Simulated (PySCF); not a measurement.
**C4H11NSi2: density, localisation and related maps**

Input file:

```
{"job": {"kind": "uv", "xc": "PBE0", "basis": "def2-SVPD", "nstates": 8, "ntriplets": 3}, "charge": 0, "multiplicity": 1}
C      3.793446     0.487818    -0.169663
C      2.771915     0.022052    -0.601248
Si     1.159445    -0.654149    -1.217080
Si    -0.637094     0.509236    -0.304997
C     -0.059193     1.971237     0.758420
N     -1.663185    -0.414677     0.733237
C     -2.292904    -1.638384     0.305893
H      4.694011     0.886804     0.202088
H      1.244264    -0.607397    -2.686737
H      1.194241    -2.084609    -0.854812
H     -1.551435     0.996992    -1.359144
H     -0.892089     2.478258     1.235131
H      0.460948     2.696410     0.141603
H      0.631348     1.657138     1.535704
H     -1.455332    -0.427946     1.720296
H     -2.609263    -1.523062    -0.729031
H     -3.174684    -1.843857     0.915575
H     -1.623199    -2.505547     0.363109
```

Run with:

```sh
OMP_NUM_THREADS=1 python probes_run.py task.json out
```

Geometry: GFN2-xTB.

Level of theory: PBE0/def2-SVPD, SCF density, gas phase in PySCF.

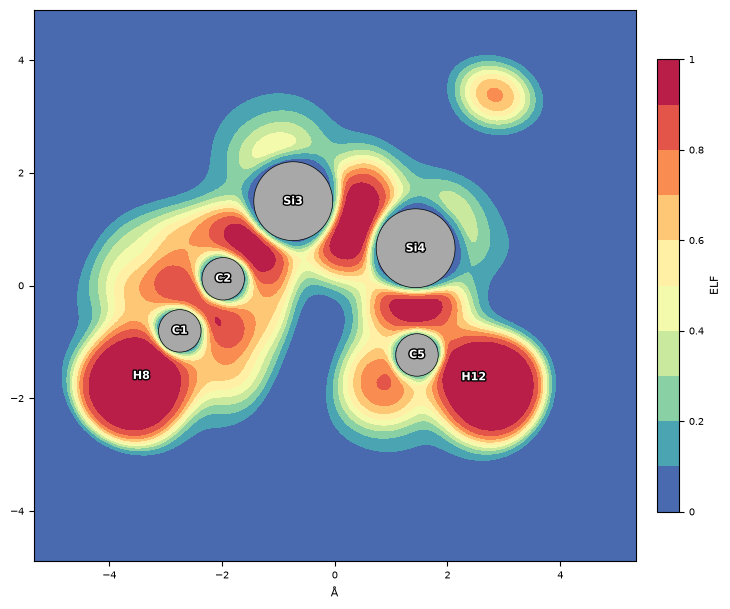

Figure 1. Electron localisation function on the plane of atoms C2, Si3 and Si4. Grey discs cover the atomic cores.

### Describe what can be read from this map.

- The plane passes through C, Si and H nuclei.
- C–C (1.20 Å): the ELF peaks at about 0.85 between the atoms (a short, multiple covalent bond).
- C–Si (1.85 Å): the ELF peaks at about 0.95 between the atoms: localised, covalent bonding.
- Si–Si (2.33 Å): the ELF peaks at about 1 between the atoms, as expected for a covalent bond.
- C–Si (1.90 Å): the ELF peaks at about 0.95 between the atoms; a covalent bond.

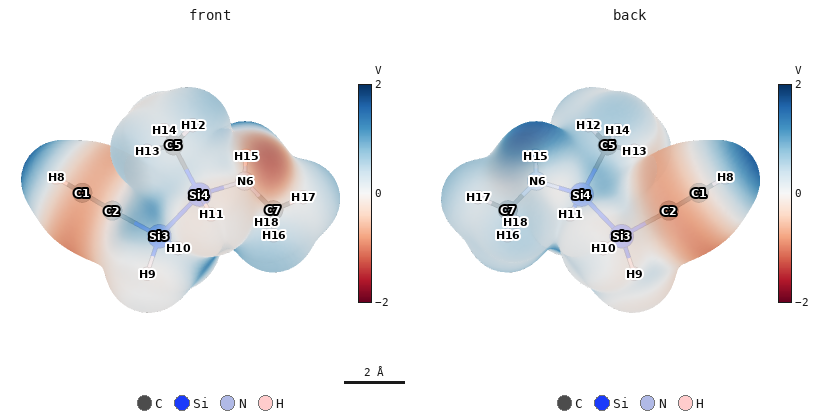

Figure 2. The molecular electrostatic potential painted on the density surface at 0.002 e/bohr³, seen from the front and from behind; the colour scale runs from red (negative) to blue (positive).

### Which sites attract a positive test charge, and which a negative one?

A positive charge is drawn to the negative regions and a negative charge to the positive ones. The most negative region (about −1.1 V) lies over N6, the most positive (about +1.6 V) over H8 and H15. N6 is a likely acceptor of a hydrogen bond.

### How polar is the molecule by this calculation?

Its dipole moment is 1.31 D.

Cost: the TDDFT PBE0/def2-SVPD run behind this (18 atoms in its input) took 56 s (wall time) on one thread of Arm Neoverse V2, with a peak memory of 0.95 GiB. The host was shared with other jobs, which can slow a run.
